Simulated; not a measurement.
# States layer by layer in 2H-MoSSe under Ta₂CF₂ MXene

The density of states of 2H-MoSSe under Ta₂CF₂ MXene, projected onto the atoms of each layer (PBE-D3(BJ), 54 × 54 k-points in the plane). Symbols along the top name the layers, the dashed line is the Fermi level. The brightest or darkest 1 % of values share one colour.

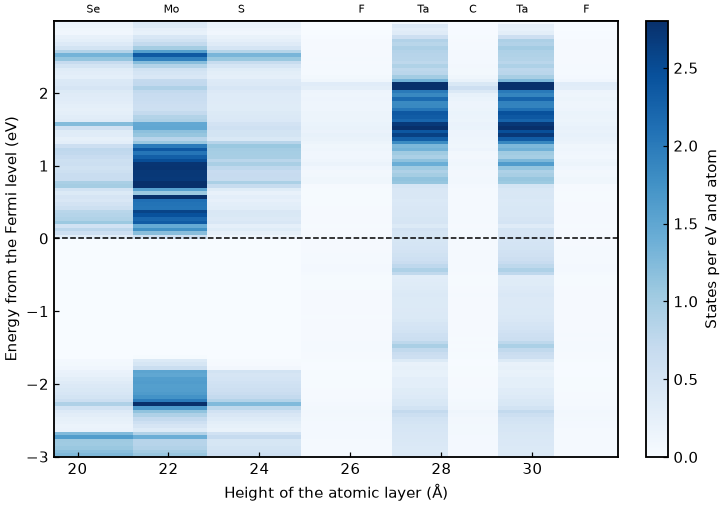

Within 1 eV of the Fermi level the Mo layer at 22.1 Å has the most states, 1.10 per eV and atom, and several layers, among them the F one at 26.2 Å, the fewest, 0.05. Spin–orbit coupling is left out. Both sheets share one cell in the plane, so at least one of them is strained.

Values given without a source come from calculations.

The run (SCF, bands and DOS, PBE-D3(BJ), Ta2MoCSeSF2, 8 atoms, k-mesh 54×54×1, cutoff 420 eV) took 6.9 min on 4 threads of Arm Neoverse V1, shared host.
